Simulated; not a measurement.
```xyz
13
charge 1, multiplicity 2
O     0.0431   -2.1354    1.2763
C     0.0280   -0.9718    0.5791
C     1.2341   -0.5181    0.0584
C     1.2675    0.6641   -0.6601
C     0.1103    1.4032   -0.8675
C    -1.0884    0.9442   -0.3451
C    -1.1352   -0.2388    0.3767
H    -0.8470   -2.3345    1.5791
H     2.1306   -1.1027    0.2262
H     2.2117    1.0122   -1.0635
H     0.1439    2.3276   -1.4308
H    -2.0008    1.5093   -0.4979
H    -2.0774   -0.5944    0.7841
```

Geometry: the geometry of the neutral molecule.

Work out the structure from the coordinates.

The species is C₆H₆O⁺. It is an open-shell species. All atoms lie on one plane. Coordination: 1 O bent; 6 C trigonal planar.

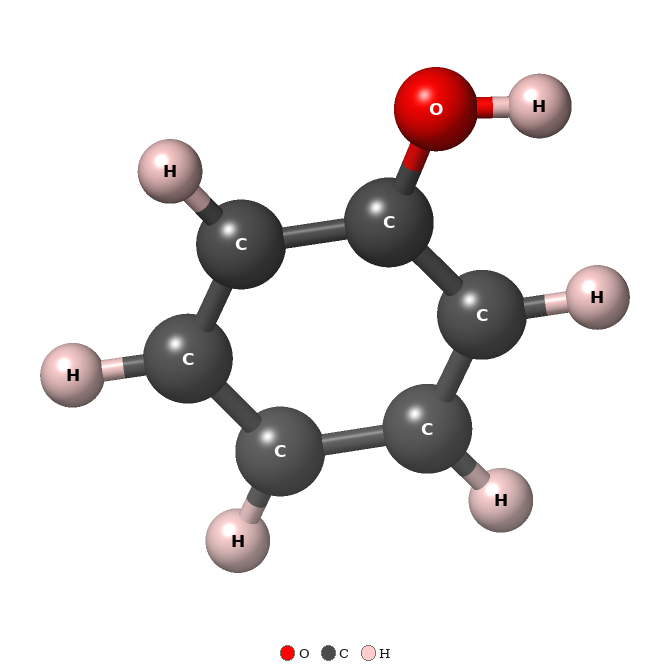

Figure made from data computed with an electronic-structure code.

Time and hardware: a run of the B3LYP-D4/def2-TZVPP calculation behind this (13 atoms in its input) needed 6 s (wall time) on one NVIDIA H100 GPU, with 2 threads of AMD EPYC 7R13. The host and GPU were shared with other jobs. The program was a development build.
